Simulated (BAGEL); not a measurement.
**HF/STO-3G (density fitting with cc-pvqz-jkfit) run of C3H6F2 (2,2-difluoropropane)**

Aim: the vertical singlet–triplet gap of C3H6F2 (2,2-difluoropropane) at HF/STO-3G (density fitting with cc-pvqz-jkfit), from 2 runs. 

Program for the calculation: BAGEL 1.2.2.

2 further runs of the same task are left out: 1 that didn't finish, 1 set aside as unsound or not needed.

## (1) Starting point

The species is C3H6F2 (11 atoms), meant as a singlet with charge 0. As SMILES, `CC(C)(F)F`. The coordinates come from a PBE0-D4/def2-TZVP relaxation.

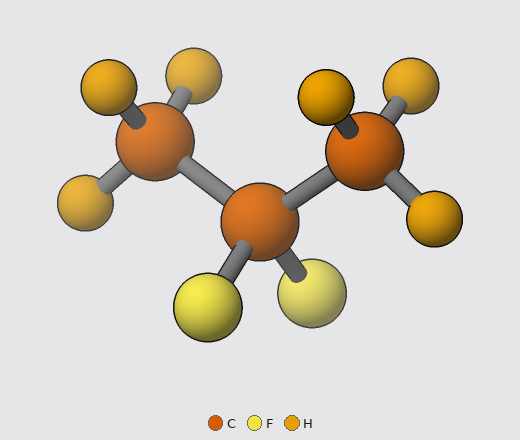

The structure, seen from a chosen angle (carbon orange, fluorine yellow, hydrogen amber).

## (2) A single-point energy at HF/STO-3G (density fitting with cc-pvqz-jkfit)

Contents of calc.json:

```json
{ "bagel": [

{
  "title": "molecule",
  "basis": "sto-3g",
  "df_basis": "cc-pvqz-jkfit",
  "angstrom": true,
  "geometry": [
    { "atom": "C", "xyz": [      -1.159930,       0.446550,       0.389450 ] },
    { "atom": "C", "xyz": [       0.146280,       0.373380,      -0.353350 ] },
    { "atom": "C", "xyz": [       1.016000,      -0.813950,      -0.041740 ] },
    { "atom": "F", "xyz": [      -0.112510,       0.387010,      -1.698960 ] },
    { "atom": "F", "xyz": [       0.858430,       1.517050,      -0.102980 ] },
    { "atom": "H", "xyz": [      -1.698040,       1.343430,       0.081860 ] },
    { "atom": "H", "xyz": [      -0.977310,       0.488910,       1.463490 ] },
    { "atom": "H", "xyz": [      -1.767350,      -0.430500,       0.164670 ] },
    { "atom": "H", "xyz": [       1.279310,      -0.816970,       1.016250 ] },
    { "atom": "H", "xyz": [       1.927250,      -0.757640,      -0.637590 ] },
    { "atom": "H", "xyz": [       0.487880,      -1.737260,      -0.281100 ] }
  ]
},

{
  "title": "hf"
},

{
  "title": "print",
  "file": "orbitals.molden",
  "orbitals": true
}

]}
```

Started as:

```
BAGEL_NUM_THREADS=1 BAGEL calc.json > calc.out
```

The program printed:

```text
* using 1 threads per process

  ===============================================================
  ===============================================================

  *** Geometry ***

  { "atom" : "C", "xyz" : [     -2.191950,      0.843857,      0.735954 ] },
  { "atom" : "C", "xyz" : [      0.276429,      0.705586,     -0.667735 ] },
  { "atom" : "C", "xyz" : [      1.919962,     -1.538143,     -0.078877 ] },
  { "atom" : "F", "xyz" : [     -0.212613,      0.731343,     -3.210569 ] },
  { "atom" : "F", "xyz" : [      1.622198,      2.866809,     -0.194604 ] },
  { "atom" : "H", "xyz" : [     -3.208831,      2.538715,      0.154693 ] },
  { "atom" : "H", "xyz" : [     -1.846848,      0.923906,      2.765595 ] },
  { "atom" : "H", "xyz" : [     -3.339807,     -0.813527,      0.311181 ] },
  { "atom" : "H", "xyz" : [      2.417546,     -1.543850,      1.920434 ] },
  { "atom" : "H", "xyz" : [      3.641975,     -1.431732,     -1.204870 ] },
  { "atom" : "H", "xyz" : [      0.921960,     -3.282946,     -0.531202 ] },

  Number of auxiliary basis functions:      836

  Since a DF basis is specified, we compute 2- and 3-index integrals:
    o Being stored without compression. Storage requirement is 0.006 GB

  Number of basis functions:       31
  Number of electrons      :       42

    * METHOD: MOLECULE                             0.77

  *** RHF ***

  === Nuclear Repulsion ===
   199.4564668747

      * DIIS with orbital gradients will be used.

  === RHF iteration (sto-3g) ===
      0       -311.66236172          0.02079120           0.06
      1       -311.78864531          0.00571417           0.06
      2       -311.79781591          0.00117495           0.06
      3       -311.79864917          0.00014618           0.06
      4       -311.79866203          0.00001977           0.06
      5       -311.79866223          0.00000166           0.06
      6       -311.79866223          0.00000024           0.06
      7       -311.79866223          0.00000005           0.06
      8       -311.79866223          0.00000001           0.06
      9       -311.79866223          0.00000000           0.06
    * SCF iteration converged.

    * Permanent dipole moment:
           (    0.172422,     0.440167,    -0.416566) a.u.

    * METHOD: HF                                   0.71

    * METHOD: PRINT                                0.00

  ===============================================================
```

It took 1.6 s on 1 thread of Arm Neoverse V2, shared host; peak memory 0.082 GiB.

## (3) The triplet

Contents of input.json:

```json
{ "bagel": [

{
  "title": "molecule",
  "basis": "sto-3g",
  "df_basis": "cc-pvqz-jkfit",
  "angstrom": true,
  "geometry": [
    { "atom": "C", "xyz": [   -1.159930,    0.446550,    0.389450 ] },
    { "atom": "C", "xyz": [    0.146280,    0.373380,   -0.353350 ] },
    { "atom": "C", "xyz": [    1.016000,   -0.813950,   -0.041740 ] },
    { "atom": "F", "xyz": [   -0.112510,    0.387010,   -1.698960 ] },
    { "atom": "F", "xyz": [    0.858430,    1.517050,   -0.102980 ] },
    { "atom": "H", "xyz": [   -1.698040,    1.343430,    0.081860 ] },
    { "atom": "H", "xyz": [   -0.977310,    0.488910,    1.463490 ] },
    { "atom": "H", "xyz": [   -1.767350,   -0.430500,    0.164670 ] },
    { "atom": "H", "xyz": [    1.279310,   -0.816970,    1.016250 ] },
    { "atom": "H", "xyz": [    1.927250,   -0.757640,   -0.637590 ] },
    { "atom": "H", "xyz": [    0.487880,   -1.737260,   -0.281100 ] }
  ]
},
{ "title": "uhf", "nopen": 2 },
{ "title": "print", "file": "orbitals.molden", "orbitals": true }

]}
```

Started as:

```
BAGEL_NUM_THREADS=1 BAGEL input.json > input.out
```

The program printed:

```text
* using 1 threads per process

  ===============================================================
  ===============================================================

  *** Geometry ***

  { "atom" : "C", "xyz" : [     -2.191950,      0.843857,      0.735954 ] },
  { "atom" : "C", "xyz" : [      0.276429,      0.705586,     -0.667735 ] },
  { "atom" : "C", "xyz" : [      1.919962,     -1.538143,     -0.078877 ] },
  { "atom" : "F", "xyz" : [     -0.212613,      0.731343,     -3.210569 ] },
  { "atom" : "F", "xyz" : [      1.622198,      2.866809,     -0.194604 ] },
  { "atom" : "H", "xyz" : [     -3.208831,      2.538715,      0.154693 ] },
  { "atom" : "H", "xyz" : [     -1.846848,      0.923906,      2.765595 ] },
  { "atom" : "H", "xyz" : [     -3.339807,     -0.813527,      0.311181 ] },
  { "atom" : "H", "xyz" : [      2.417546,     -1.543850,      1.920434 ] },
  { "atom" : "H", "xyz" : [      3.641975,     -1.431732,     -1.204870 ] },
  { "atom" : "H", "xyz" : [      0.921960,     -3.282946,     -0.531202 ] },

  Number of auxiliary basis functions:      836

  Since a DF basis is specified, we compute 2- and 3-index integrals:
    o Being stored without compression. Storage requirement is 0.006 GB

  Number of basis functions:       31
  Number of electrons      :       42

    * METHOD: MOLECULE                             0.81

  *** Open-shell HF ***

  === Nuclear Repulsion ===
   199.4564668747

      * DIIS with orbital gradients will be used.

  === UHF iteration (sto-3g) ===
      0       -311.13488129          0.03532629           0.12
      1       -311.26469383          0.01465750           0.12
      2       -311.28696824          0.00462191           0.12
      3       -311.29343155          0.00326897           0.12
      4       -311.29905492          0.00175985           0.12
      5       -311.30077426          0.00031894           0.12
      6       -311.30085187          0.00011081           0.12
      7       -311.30086749          0.00004140           0.12
      8       -311.30086958          0.00003934           0.12
      9       -311.30087015          0.00004602           0.12
     10       -311.30086880          0.00001538           0.12
     11       -311.30086924          0.00000408           0.12
     12       -311.30086937          0.00000163           0.12
     13       -311.30086940          0.00000086           0.12
     14       -311.30086941          0.00000043           0.12
     15       -311.30086941          0.00000035           0.12
     16       -311.30086941          0.00000036           0.12
     17       -311.30086941          0.00000036           0.12
     18       -311.30086941          0.00000035           0.12
     19       -311.30086941          0.00000034           0.12
     20       -311.30086941          0.00000025           0.12
     21       -311.30086941          0.00000025           0.12
     22       -311.30086941          0.00000030           0.12
     23       -311.30086941          0.00000015           0.12
     24       -311.30086941          0.00000010           0.12
     25       -311.30086941          0.00000009           0.12
     26       -311.30086941          0.00000008           0.12
     27       -311.30086941          0.00000008           0.12
     28       -311.30086941          0.00000008           0.12
     29       -311.30086941          0.00000008           0.12
     30       -311.30086941          0.00000008           0.12
     31       -311.30086941          0.00000008           0.12
     32       -311.30086941          0.00000008           0.12
     33       -311.30086941          0.00000008           0.12
     34       -311.30086941          0.00000008           0.12
     35       -311.30086941          0.00000007           0.12
     36       -311.30086941          0.00000007           0.12
     37       -311.30086941          0.00000007           0.12
     38       -311.30086941          0.00000007           0.12
     39       -311.30086941          0.00000007           0.12
     40       -311.30086941          0.00000007           0.12
     41       -311.30086941          0.00000007           0.12
     42       -311.30086941          0.00000007           0.12
     43       -311.30086941          0.00000008           0.12
     44       -311.30086941          0.00000007           0.12
     45       -311.30086941          0.00000007           0.12
     46       -311.30086941          0.00000007           0.12
     47       -311.30086941          0.00000007           0.12
     48       -311.30086941          0.00000006           0.12
     49       -311.30086941          0.00000006           0.12
     50       -311.30086941          0.00000006           0.12
     51       -311.30086941          0.00000006           0.12
     52       -311.30086941          0.00000006           0.12
     53       -311.30086941          0.00000006           0.12
     54       -311.30086941          0.00000005           0.12
     55       -311.30086941          0.00000005           0.12
     56       -311.30086941          0.00000002           0.12
     57       -311.30086941          0.00000002           0.12
     58       -311.30086941          0.00000002           0.12
     59       -311.30086941          0.00000002           0.12
     60       -311.30086941          0.00000002           0.12
     61       -311.30086941          0.00000002           0.12
     62       -311.30086941          0.00000001           0.12
     63       -311.30086941          0.00000001           0.12
     64       -311.30086941          0.00000001           0.12
    * SCF iteration converged.

    * S^2 (UHF) is 2.0127

    * Permanent dipole moment:
           (    0.024313,     0.062233,    -0.058703) a.u.

    * METHOD: UHF                                  8.05

    * METHOD: PRINT                                0.00

  ===============================================================
```

Run time: 9.3 s. Hardware: 1 thread of Arm Neoverse V2, shared host; peak memory 0.082 GiB.

## (4) Outcome

Level: HF/STO-3G (density fitting with cc-pvqz-jkfit).

| quantity | value |
| --- | --- |
| singlet: total energy | -311.79866 Eh |
| singlet: dipole moment | 1.60 D |
| singlet: HOMO energy | -10.46 eV |
| singlet: LUMO energy | 14.40 eV |
| singlet: HOMO–LUMO gap | 24.87 eV |
| triplet: total energy | -311.30087 Eh |
| triplet: dipole moment | 0.23 D |
| triplet: ⟨S²⟩ | 2.013 |
| vertical energy of the triplet above the singlet | 13.546 eV |

**Reading.** At this shape the triplet lies 13.55 eV (1307 kJ/mol) above the singlet. In a minimal basis such a difference can be off by several eV, whatever the method.
